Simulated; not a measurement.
**Cr⁴⁺: atomic calculation**

System: the Cr⁴⁺ ion in the configuration [Ne] 3s1.5 3p6 3d2 4p0.5 (3s: 1 up, 0.5 down, 3d: 2 up, 0 down, 4p: 0.5 up, 0 down).
Method: non-relativistic Kohn-Sham, TPSS, spin-polarised, spherical densities, point nucleus (the in-house radial solver).

Results in brief:

- outcome: converged
- total energy: −1038.7780 hartree
- kinetic energy: 1038.0148 hartree
- electron–nucleus energy: −2419.5777 hartree
- Hartree energy: 389.335088 hartree
- exchange–correlation energy: −46.550212 hartree
- radius at density 0.001 e/bohr³: 3.23 bohr
- SCF iterations: 11
- hardware: 1 thread of Arm Neoverse N1, 77 GiB of memory available, shared host

Input:
```
Z 24
configuration [Ne] 3s1.5 3p6 3d2 4p0.5 4s0 4d0
relativity non-relativistic
functional tpss,tpss
spin polarised
nucleus point
```

Energies in input and log are in hartree, lengths in bohr.

Launched within a batch (the task file carries these settings):
```bash
python <driver script> task.json out
```

Log:
```
1s      1   1.0000        -217.42442661
2s      1   1.0000         -26.87658699
2p      1   3.0000         -23.17722343
3s      1   1.0000          -5.11629879
3p      1   3.0000          -4.05664217
3d      1   2.0000          -2.36941663
4p      1   0.5000          -1.29255749
4s      1   0.0000          -1.56259944
4d      1   0.0000          -0.90154069
1s      2   1.0000        -217.41352424
2s      2   1.0000         -26.82686769
2p      2   3.0000         -23.13460574
3s      2   0.5000          -4.97100995
3p      2   3.0000          -3.91473444
3d      2   0.0000          -2.23545475
4p      2   0.0000          -1.22686186
4s      2   0.0000          -1.49639309
4d      2   0.0000          -0.83135869
Etot -1038.7780192232287
Ekin 1038.0147612196733
Encl -2419.5776568404053
Eh 389.33508809861394
Exc -46.5502117011108
err 3.9428943383373736e-07
it 11
```

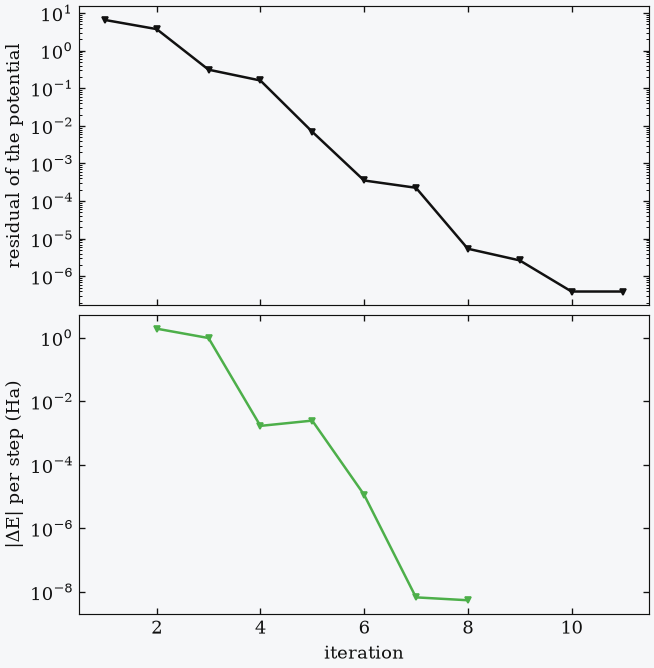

Fig. 1: Convergence: residual of the potential and change of the energy from step to step (the smallest changes aren't drawn) against the iteration. The residual falls almost steadily, with no more than small rises or pauses. It goes from 6.6 to 3.9×10⁻⁷ in 11 steps.

Orbitals:

| orbital | occupation | energy (eV) | ⟨r⟩ (bohr) | outer maximum (bohr) |
| --- | --- | --- | --- | --- |
| 1s up | 1 | −5916.4 | 0.06415 | 0.0422 |
| 1s down | 1 | −5916.1 | 0.06415 | 0.0422 |
| 2s up | 1 | −731.349 | 0.2956 | 0.246 |
| 2s down | 1 | −729.996 | 0.2953 | 0.246 |
| 2p up | 3 | −630.684 | 0.2610 | 0.199 |
| 2p down | 3 | −629.525 | 0.2607 | 0.199 |
| 3s up | 1 | −139.222 | 0.8738 | 0.770 |
| 3s down | 0.5 | −135.268 | 0.8773 | 0.770 |
| 3p up | 3 | −110.387 | 0.9069 | 0.779 |
| 3p down | 3 | −106.525 | 0.9124 | 0.780 |
| 3d up | 2 | −64.475 | 0.9817 | 0.747 |
| 3d down | 0 | −60.830 | 0.9973 | 0.750 |
| 4s up | 0 | −42.520 | 2.198 | 2.02 |
| 4s down | 0 | −40.719 | 2.201 | 2.03 |
| 4p up | 0.5 | −35.172 | 2.427 | 2.22 |
| 4d up | 0 | −24.532 | 2.986 | 2.74 |

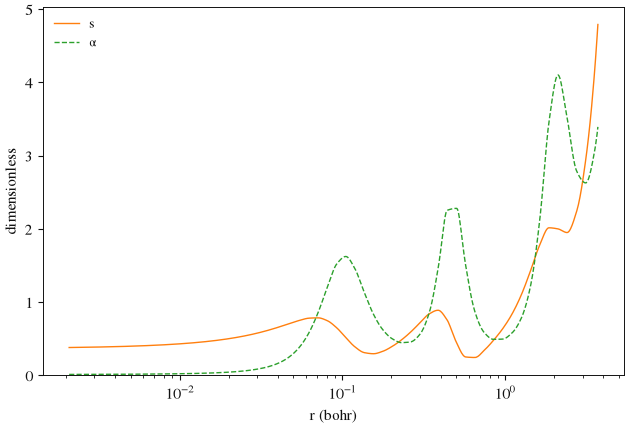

Fig. 2: The reduced density gradient s and the kinetic indicator α = (τ − τW)/τunif, the ingredients of GGAs and meta-GGAs. s starts near 0.38 at the inner end, has maxima between the shells at r = 0.070 bohr (0.79), 0.39 bohr (0.89) and 1.8 bohr (2.02), and grows in the tail, to 4.8 at 3.7 bohr. α peaks at r = 0.10 bohr (1.6), 0.50 bohr (2.3) and 2.1 bohr (4.1), where shells overlap, and is small where one s orbital dominates. In the tail α rises again, to 3.4 at the end, as it does where the highest occupied level has l > 0.

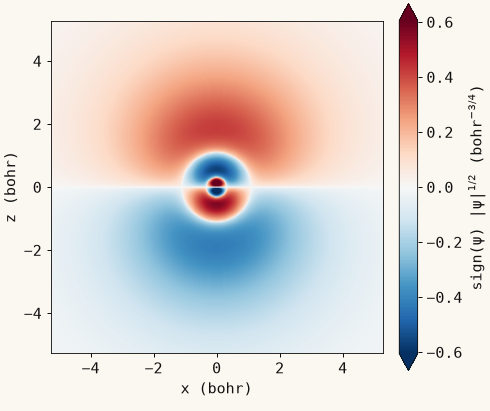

Fig. 3: One occupied orbital of up spin is shown. In the xz plane through the nucleus, the colour gives the signed square root of ψ. The radial function comes from the spherical calculation and is multiplied by a real spherical harmonic; the overall sign is chosen so that the largest lobe of P(r) is positive. It is 4p(z) of up spin. It has the nodal plane xy and 2 radial nodes, at r = 0.319 and 1.10 bohr. The outermost maximum of P² lies at 2.22 bohr, ⟨r⟩ = 2.43 bohr, 90 % of the charge lies within 3.51 bohr, and the eigenvalue is −35.2 eV, with 0.5 electrons in the shell for this spin.

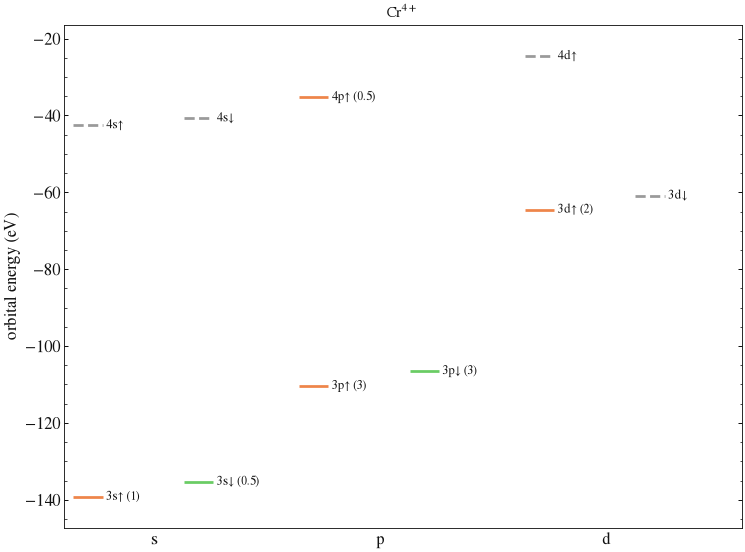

Fig. 4: The outer levels are drawn (occupations in brackets, up spins at the left of each column and down spins at the right, empty levels dashed). The highest occupied level is 4p up at −35.2 eV. From the top down the occupied levels run 4p up (−35.2 eV), 3d up (−64.5 eV), 3p down (−106.5 eV), 3p up (−110.4 eV), 3s down (−135.3 eV), 3s up (−139.2 eV). The lowest empty level drawn is 3d down at −60.8 eV. The largest exchange splitting (down less up) among the shells drawn in both spins is that of 3s, 3.95 eV. The order isn't aufbau: the empty 3d down, 4s up and 4s down levels lie under the highest occupied one.

Run time: the run behind this took 0.19 s on one thread of Arm Neoverse N1. The machine was shared, so the time is rough.
